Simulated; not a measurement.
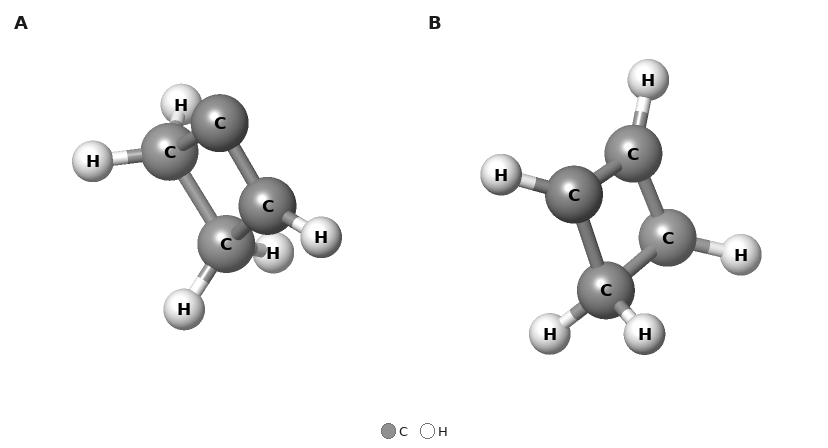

2 stationary structures of one formula. State: charge −1, singlet. Geometries: PBE-D4/def2-SVPD. Electronic energies: PBE-D4/def2-SVPD, without zero-point energy. No frequency run is at hand to confirm each as a minimum. Each is one conformer, not always the lowest.

### Rank them by energy, lowest first.

B is lowest; A lies 0.272 eV above it.

Timing: of two timed runs behind this (inputs of 9 atoms), the shorter took 13 s of wall time and the longer 21 s, on 2 threads of Arm Neoverse V2. The hosts were shared, and the program was a development build.
